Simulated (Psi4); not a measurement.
## Geometry relaxation, with input and output: HCl

HCl, SMILES Cl, computed with B3LYP/cc-pVDZ, RKS (Psi4 1.11).

The geometry comes from this level: PBE0-D4/def2-TZVP.

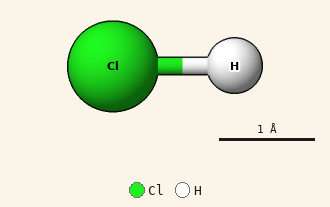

*The input geometry (ball-and-stick view, seen at a tilt).*

Bond lengths as drawn: Cl–H 1.28 Å.

Input file (run.py)
```python
import numpy as np
from ase.calculators.psi4 import Psi4
from ase import Atoms
from ase.optimize import FIRE

mol = Atoms(['Cl', 'H'], positions=[
    [0.546000, -0.178500, 0.280800],
    [-0.546000, 0.178500, -0.280800],
])
calc = Psi4(atoms=mol, method='b3lyp', basis='cc-pVDZ', memory='1600MB', num_threads=1, charge=0, multiplicity=1, label='clh', reference='rks')
mol.calc = calc

opt = FIRE(mol)
done = opt.run(fmax=0.02, steps=60)
print('converged:', done)
for s, p in zip(mol.symbols, mol.positions):
    print(f'{s:2s} {p[0]:12.6f} {p[1]:12.6f} {p[2]:12.6f}')
```

Run on 1 thread of AMD EPYC (Zen 5), 32 GiB of memory available, shared host.

Command:
```bash
python run.py
```

Log
```
gradient() will perform analytic gradient computation.

   => Loading Basis Set <=

    Name: CC-PVDZ
    Role: ORBITAL
    Keyword: BASIS

         ---------------------------------------------------------
                                   SCF
                              RKS Reference
                        1 Threads,   1525 MiB Core
         ---------------------------------------------------------

  ==> Geometry <==

    Molecular point group: c1
    Full point group: C_inf_v

    Geometry (in Angstrom), charge = 0, multiplicity = 1:

       Center              X                  Y                   Z               Mass
    ------------   -----------------  -----------------  -----------------  -----------------
         CL           0.031003773057    -0.010135848884     0.015944797572    34.968852682000
         H           -1.075748605098     0.351687043976    -0.553242139768     1.007825032230

  Running in c1 symmetry.

  Rotational constants: A = ************  B =     10.24462  C =     10.24462 [cm^-1]
  Rotational constants: A = ************  B = 307126.03639  C = 307126.03639 [MHz]
  Nuclear repulsion =    6.941007384102041

  Charge       = 0
  Multiplicity = 1
  Electrons    = 18
  Nalpha       = 9
  Nbeta        = 9

  ==> Algorithm <==

  SCF Algorithm Type is DF.
  DIIS enabled.
  MOM disabled.
  Fractional occupation disabled.
  Guess Type is SAD.
  Energy threshold   = 1.00e-08
  Density threshold  = 1.00e-08
  Integral threshold = 1.00e-12

  ==> Primary Basis <==

  Basis Set: CC-PVDZ
    Blend: CC-PVDZ
    Number of shells: 11
    Number of basis functions: 23
    Number of Cartesian functions: 24
    Spherical Harmonics?: true
    Max angular momentum: 2

  ==> DFT Potential <==

   => LibXC <=

    Version 7.1.2

   => Composite Functional: B3LYP <=

    B3LYP Hyb-GGA Exchange-Correlation Functional

    Deriv               =              1
    GGA                 =           TRUE
    Meta                =          FALSE

    Exchange Hybrid     =           TRUE
    MP2 Hybrid          =          FALSE

   => Exchange Functionals <=

    0.0800   Slater exchange
    0.7200         Becke 88

   => Exact (HF) Exchange <=

    0.2000               HF

   => Correlation Functionals <=

    0.1900   Vosko, Wilk & Nusair (VWN5_RPA)
    0.8100   Lee, Yang & Parr

   => LibXC Density Thresholds  <==

    XC_HYB_GGA_XC_B3LYP:  1.00E-15

   => Molecular Quadrature <=

    Radial Scheme          =       TREUTLER
    Pruning Scheme         =           NONE
    Nuclear Scheme         =       TREUTLER

    Blocking Scheme        =         OCTREE
    BS radius alpha        =              1
    Pruning alpha          =              1
    Radial Points          =             75
    Spherical Points       =            302
    Total Points           =          42359
    Total Blocks           =            375
    Max Points             =            255
    Max Functions          =             23
    Weights Tolerance      =       1.00E-15

   => Loading Basis Set <=

    Name: (CC-PVDZ AUX)
    Role: JKFIT
    Keyword: DF_BASIS_SCF

  ==> Integral Setup <==

  DFHelper Memory: AOs need 0.001 GiB; user supplied 1.089 GiB.
  SCF_SUBTYPE=INCORE selected. In-core MEM_DF algorithm will be used.
  Using in-core AOs.

  ==> MemDFJK: Density-Fitted J/K Matrices <==

    J tasked:                   Yes
    K tasked:                   Yes
    wK tasked:                   No
    Memory [MiB]:              1115
    Algorithm:                 Core
    Schwarz Cutoff:           1E-12
    Mask sparsity (%):       0.0000
    Fitting Condition:        1E-10

   => Auxiliary Basis Set <=

  Basis Set: (CC-PVDZ AUX)
    Blend: CC-PVDZ-JKFIT
    Number of shells: 45
    Number of basis functions: 135
    Number of Cartesian functions: 155
    Spherical Harmonics?: true
    Max angular momentum: 3

  Cached 100.0% of DFT collocation blocks in 0.028 [GiB].

  Minimum eigenvalue in the overlap matrix is 4.6867332829E-02.
  Reciprocal condition number of the overlap matrix is 1.6107235121E-02.
    Using symmetric orthogonalization.

  ==> Pre-Iterations <==

  SCF Guess: Superposition of Atomic Densities via on-the-fly atomic UHF (no occupation information).

   -------------------------
    Irrep   Nso     Nmo
   -------------------------
     A         23      23
   -------------------------
    Total      23      23
   -------------------------

  ==> Iterations <==

                           Total Energy        Delta E     RMS |[F,P]|

   @DF-RKS iter SAD:  -460.72513452859653   -4.60725e+02   0.00000e+00
   @DF-RKS iter   1:  -460.80030466996209   -7.51701e-02   8.48253e-03 ADIIS/DIIS
   @DF-RKS iter   2:  -460.80496227551680   -4.65761e-03   7.72308e-03 ADIIS/DIIS
   @DF-RKS iter   3:  -460.82214067486836   -1.71784e-02   3.60593e-04 ADIIS/DIIS
   @DF-RKS iter   4:  -460.82217979282331   -3.91180e-05   6.97510e-05 DIIS
   @DF-RKS iter   5:  -460.82218130366579   -1.51084e-06   2.25726e-06 DIIS
   @DF-RKS iter   6:  -460.82218130519476   -1.52897e-09   1.27968e-07 DIIS
   @DF-RKS iter   7:  -460.82218130520039   -5.62750e-12   1.47030e-08 DIIS
   @DF-RKS iter   8:  -460.82218130520141   -1.02318e-12   1.40372e-09 DIIS
  Energy and wave function converged.

  ==> Post-Iterations <==

   Electrons on quadrature grid:
      Ntotal   =   17.9999999931 ; deviation = -6.913e-09

    Orbital Energies [Eh]
    ---------------------

    Doubly Occupied:

       1A   -101.550392     2A     -9.467389     3A     -7.230283
       4A     -7.220147     5A     -7.220147     6A     -0.840430
       7A     -0.467282     8A     -0.327032     9A     -0.327032

    Virtual:

      10A      0.005662    11A      0.317908    12A      0.541860
      13A      0.544478    14A      0.544478    15A      0.644147
      16A      0.644147    17A      0.735171    18A      0.735171
      19A      0.747660    20A      1.056355    21A      1.430762
      22A      1.430762    23A      2.083589

    Final Occupation by Irrep:
              A
    DOCC [     9 ]
    NA   [     9 ]
    NB   [     9 ]

  @DF-RKS Final Energy:  -460.82218130520141

   => Energetics <=

    Nuclear Repulsion Energy =              6.9410073841020408
    One-Electron Energy =                -649.8497467049569423
    Two-Electron Energy =                 205.1314574593130828
    DFT Exchange-Correlation Energy =     -23.0448994436595669
    Empirical Dispersion Energy =           0.0000000000000000
    VV10 Nonlocal Energy =                  0.0000000000000000
    Total Energy =                       -460.8221813052014113

Computation Completed

Properties will be evaluated at   0.000000,   0.000000,   0.000000 [a0]

Properties computed using the SCF density matrix

 Multipole Moments:

 ------------------------------------------------------------------------------------
     Multipole            Electronic (a.u.)      Nuclear  (a.u.)        Total (a.u.)
 ------------------------------------------------------------------------------------

 L = 1.  Multiply by 2.5417464519 to convert [e a0] to [Debye]
 Dipole X            :          0.5876112           -1.0368634           -0.4492521
 Dipole Y            :         -0.1921037            0.3389746            0.1468709
 Dipole Z            :          0.3022001           -0.5332440           -0.2310439
 Magnitude           :                                                    0.5260987

 ------------------------------------------------------------------------------------

	total time  =          1 seconds =       0.02 minutes

         ------------------------------------------------------------
                                   SCF GRAD
         ------------------------------------------------------------

  ==> Geometry <==

    Molecular point group: c1
    Full point group: C_inf_v

    Geometry (in Angstrom), charge = 0, multiplicity = 1:

       Center              X                  Y                   Z               Mass
    ------------   -----------------  -----------------  -----------------  -----------------
         CL           0.031003773057    -0.010135848884     0.015944797572    34.968852682000
         H           -1.075748605098     0.351687043976    -0.553242139768     1.007825032230

  Nuclear repulsion =    6.941007384102041

  ==> Basis Set <==

  Basis Set: CC-PVDZ
    Blend: CC-PVDZ
    Number of shells: 11
    Number of basis functions: 23
    Number of Cartesian functions: 24
    Spherical Harmonics?: true
    Max angular momentum: 2

  ==> DFJKGrad: Density-Fitted SCF Gradients <==

    Gradient:                    1
    J tasked:                  Yes
    K tasked:                  Yes
    wK tasked:                  No
    Integrals threads:           1
    Memory [MiB]:             1144
    Schwarz Cutoff:          1E-12
    Fitting Condition:       1E-10

   => Auxiliary Basis Set <=

  Basis Set: (CC-PVDZ AUX)
    Blend: CC-PVDZ-JKFIT
    Number of shells: 45
    Number of basis functions: 135
    Number of Cartesian functions: 155
    Spherical Harmonics?: true
    Max angular momentum: 3

  ==> DFT Potential <==

   => LibXC <=

    Version 7.1.2

   => Composite Functional: B3LYP <=

    B3LYP Hyb-GGA Exchange-Correlation Functional

    Deriv               =              1
    GGA                 =           TRUE
    Meta                =          FALSE

    Exchange Hybrid     =           TRUE
    MP2 Hybrid          =          FALSE

   => Exchange Functionals <=

    0.0800   Slater exchange
    0.7200         Becke 88

   => Exact (HF) Exchange <=

    0.2000               HF

   => Correlation Functionals <=

    0.1900   Vosko, Wilk & Nusair (VWN5_RPA)
    0.8100   Lee, Yang & Parr

   => LibXC Density Thresholds  <==

    XC_HYB_GGA_XC_B3LYP:  1.00E-15

   => Molecular Quadrature <=

    Radial Scheme          =       TREUTLER
    Pruning Scheme         =           NONE
    Nuclear Scheme         =       TREUTLER

    Blocking Scheme        =         OCTREE
    BS radius alpha        =              1
    Pruning alpha          =              1
    Radial Points          =             75
    Spherical Points       =            302
    Total Points           =          42359
    Total Blocks           =            375
    Max Points             =            255
    Max Functions          =             23
    Weights Tolerance      =       1.00E-15

  -Total Gradient:
     Atom            X                  Y                   Z
    ------   -----------------  -----------------  -----------------
       1       -0.000263262093     0.000086066453    -0.000135391933
       2        0.000263747554    -0.000086225162     0.000135641599

	total time  =          0 seconds =       0.00 minutes
```

Standard output
```
Step     Time          Energy          fmax
FIRE:    0 00:53:46   -12539.605208        0.578330
FIRE:    1 00:53:47   -12539.609662        0.195879
FIRE:    2 00:53:47   -12539.608964        0.279374
FIRE:    3 00:53:48   -12539.609325        0.238159
FIRE:    4 00:53:48   -12539.609842        0.160958
FIRE:    5 00:53:49   -12539.610213        0.058053
FIRE:    6 00:53:49   -12539.610218        0.055896
FIRE:    7 00:53:50   -12539.610222        0.053713
FIRE:    8 00:53:51   -12539.610229        0.049436
FIRE:    9 00:53:51   -12539.610238        0.043235
FIRE:   10 00:53:52   -12539.610248        0.035358
FIRE:   11 00:53:52   -12539.610257        0.026119
FIRE:   12 00:53:53   -12539.610264        0.015882
converged: True
Cl     0.553375    -0.180911     0.284593
H     -0.553377     0.180912    -0.284594
```

Trajectory as extended XYZ (Å, eV, eV/Å), 13 frames, from step=0 to step=12
```
2
Properties=species:S:1:pos:R:3:forces:R:3 step=0 energy=-12539.60531
Cl    0.5460   -0.1785    0.2808    0.4938  -0.1614   0.2540
H    -0.5460    0.1785   -0.2808   -0.4939   0.1615  -0.2540
2
Properties=species:S:1:pos:R:3:forces:R:3 step=1 energy=-12539.60976
Cl    0.5463   -0.1786    0.2809    0.1672  -0.0547   0.0860
H    -0.5556    0.1816   -0.2857   -0.1673   0.0547  -0.0860
2
Properties=species:S:1:pos:R:3:forces:R:3 step=2 energy=-12539.60907
Cl    0.5466   -0.1787    0.2811   -0.2386   0.0780  -0.1227
H    -0.5685    0.1858   -0.2923    0.2385  -0.0780   0.1227
2
Properties=species:S:1:pos:R:3:forces:R:3 step=3 energy=-12539.60943
Cl    0.5466   -0.1787    0.2811   -0.2034   0.0665  -0.1046
H    -0.5673    0.1855   -0.2918    0.2034  -0.0665   0.1046
2
Properties=species:S:1:pos:R:3:forces:R:3 step=4 energy=-12539.60994
Cl    0.5466   -0.1787    0.2811   -0.1374   0.0449  -0.0707
H    -0.5651    0.1848   -0.2906    0.1374  -0.0449   0.0707
2
Properties=species:S:1:pos:R:3:forces:R:3 step=5 energy=-12539.61032
Cl    0.5465   -0.1787    0.2810   -0.0496   0.0162  -0.0255
H    -0.5623    0.1838   -0.2892    0.0495  -0.0162   0.0255
2
Properties=species:S:1:pos:R:3:forces:R:3 step=6 energy=-12539.61032
Cl    0.5464   -0.1786    0.2810    0.0477  -0.0156   0.0245
H    -0.5593    0.1828   -0.2876   -0.0477   0.0156  -0.0245
2
Properties=species:S:1:pos:R:3:forces:R:3 step=7 energy=-12539.61032
Cl    0.5464   -0.1786    0.2810    0.0458  -0.0150   0.0236
H    -0.5593    0.1829   -0.2877   -0.0459   0.0150  -0.0236
2
Properties=species:S:1:pos:R:3:forces:R:3 step=8 energy=-12539.61033
Cl    0.5464   -0.1786    0.2810    0.0422  -0.0138   0.0217
H    -0.5594    0.1829   -0.2877   -0.0422   0.0138  -0.0217
2
Properties=species:S:1:pos:R:3:forces:R:3 step=9 energy=-12539.61034
Cl    0.5464   -0.1786    0.2810    0.0369  -0.0121   0.0190
H    -0.5596    0.1829   -0.2878   -0.0369   0.0121  -0.0190
2
Properties=species:S:1:pos:R:3:forces:R:3 step=10 energy=-12539.61035
Cl    0.5464   -0.1786    0.2810    0.0302  -0.0099   0.0155
H    -0.5598    0.1830   -0.2879   -0.0302   0.0099  -0.0155
2
Properties=species:S:1:pos:R:3:forces:R:3 step=11 energy=-12539.61036
Cl    0.5464   -0.1786    0.2810    0.0223  -0.0073   0.0115
H    -0.5601    0.1831   -0.2880   -0.0223   0.0073  -0.0115
2
Properties=species:S:1:pos:R:3:forces:R:3 step=12 energy=-12539.61037
Cl    0.5464   -0.1786    0.2810    0.0135  -0.0044   0.0070
H    -0.5603    0.1832   -0.2882   -0.0136   0.0044  -0.0070
```

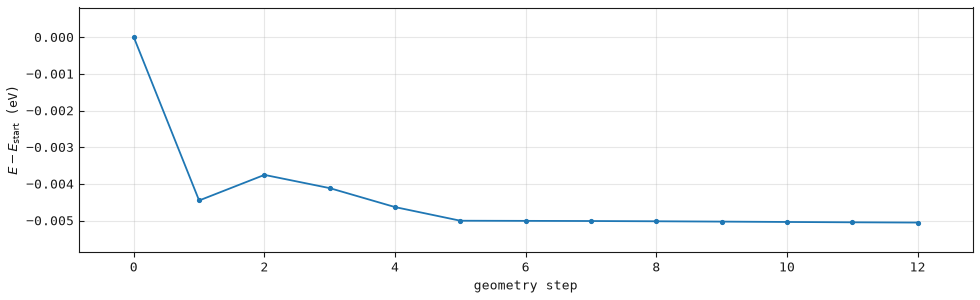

*Progress of the relaxation, step by step (steps are counted from 0).*

The largest moves after the best rigid fit, 0.009 Å, are those of Cl1 and H2. By element the largest moves are Cl 0.009 Å, H 0.009 Å. Among the contacts that change: Cl1–H2 1.279 → 1.296 Å. After 12 geometry steps the energy has fallen by 0.005 eV. Largest force component: 0.49 eV/Å at the start, 0.014 eV/Å at the end. (Atoms are counted from 1 in the order of the input.)

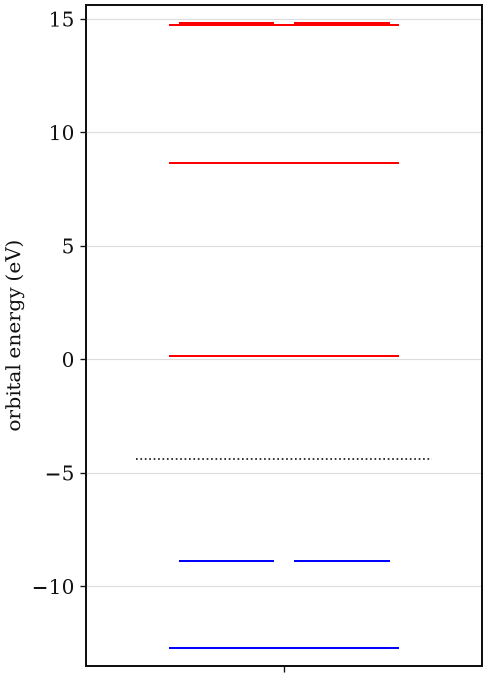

*Orbital energies near the frontier; the dotted line parts filled from empty levels, and levels within 0.02 eV of each other stand side by side.*

Highest filled −8.90 eV, lowest empty 0.15 eV, 9.05 eV apart.

Key numbers

```json
{"quantity": "outcome", "value": "converged"}
{"quantity": "total energy", "value": "−460.822181 hartree"}
{"quantity": "basis functions", "value": "23"}
{"quantity": "HOMO", "value": "−8.90 eV"}
{"quantity": "LUMO", "value": "0.15 eV"}
{"quantity": "dipole moment", "value": "1.34 D"}
{"quantity": "wall time", "value": "8.7 s"}
{"quantity": "peak memory", "value": "0.36 GiB"}
```
